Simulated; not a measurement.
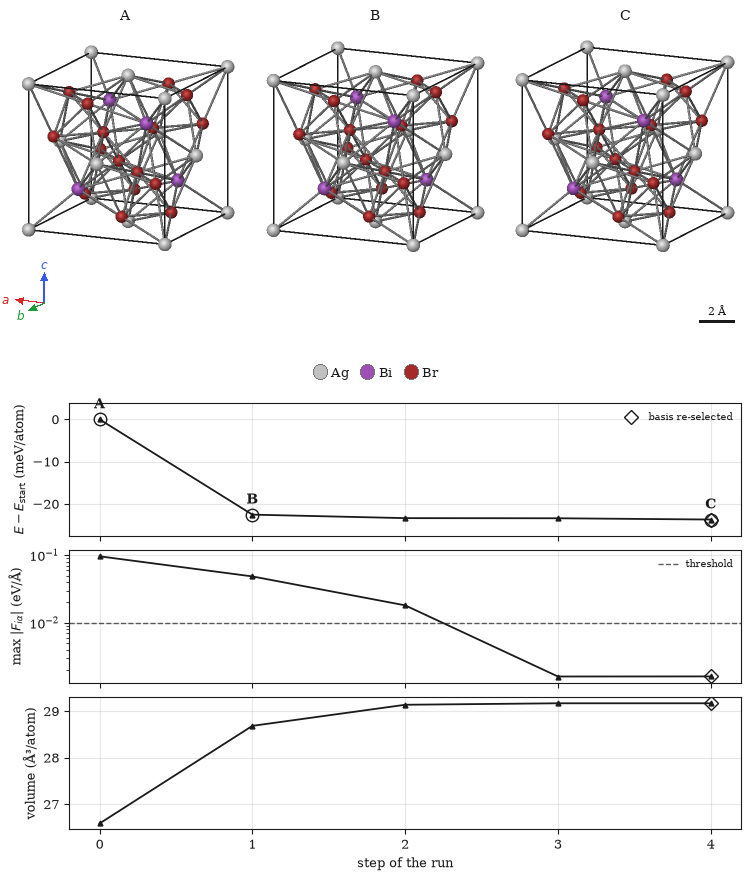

Frames of a relaxation of a crystal of AgBiBr₄ (built on the MgInCu4 type), marked on the history of the run. Style: ball-and-stick. Shown: the conventional cell (4 times the calculation's cell), from a free direction. Lengths and directions refer to the drawn axes.

Case: MgInCu4 type (F-43m, No. 216).

All numbers below come from DFT PBE, scalar-relativistic, plane waves, PAW. Settings: plane-wave cutoff 420 eV; k-point mesh 8 × 8 × 8; occupations gaussian; smearing width 0.1 eV; no spin polarisation; cell and atoms relaxed; force threshold 0.01 eV/Å; at most 80 steps.

> Describe the path.

The largest moves relative to the cell, 0.014 Å, are those of Br atoms. Ag and Bi stay in place. The volume changes by +9.7 %, with a = b = c 8.609 → 8.880 Å (+3.1 %). Among the contacts that change: Br–Br 3.044 → 3.162 Å, Ag–Bi 3.728 → 3.845 Å, Bi–Br 3.569 → 3.684 Å, Ag–Br 3.569 → 3.679 Å. The space group stays F-43m (No. 216). The energy falls by 23.7 meV per atom in 3 accepted moves (4 points after the start). Largest force component: 0.096 eV/Å at the start, 0.0016 eV/Å at the end. The pressure goes from 3.13 to −0.01 GPa. At 1 point the geometry stayed and the basis and grid were re-selected for the new cell (energy shift of 0.3 meV per atom at most each time). Cost: 92 s on 1 thread of Arm Neoverse V1 (shared host), peak memory 0.48 GiB. From step 0 to 1: Br atoms move most (0.02 Å), volume +7.9 %, energy −22.5 meV per atom. From step 1 to 4: volume +1.7 %, energy −1.2 meV per atom.
